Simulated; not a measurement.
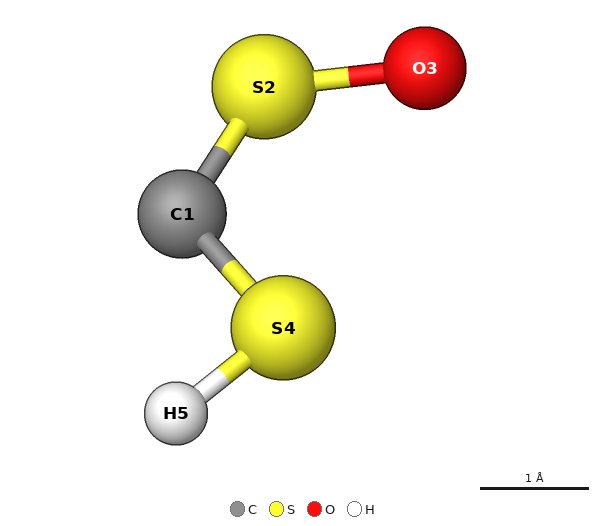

Numbered structure. State: charge −1, singlet. The computed structure is the end point of a PBE0-D4/def2-TZVPD optimisation. No frequency run is at hand to confirm it as a minimum.

Which atoms are bonded, and how long are the bonds?

| bond | length (Å) |
| --- | --- |
| C1–S2 | 1.606 |
| C1–S4 | 1.732 |
| S2–O3 | 1.516 |
| S4–H5 | 1.348 |

Timing: the PBE0-D4/def2-TZVPD run behind this (5 atoms in its input) took 29 s of wall time on 2 threads of Arm Neoverse V2. The host was shared, so the time is rough. The program was a development build.
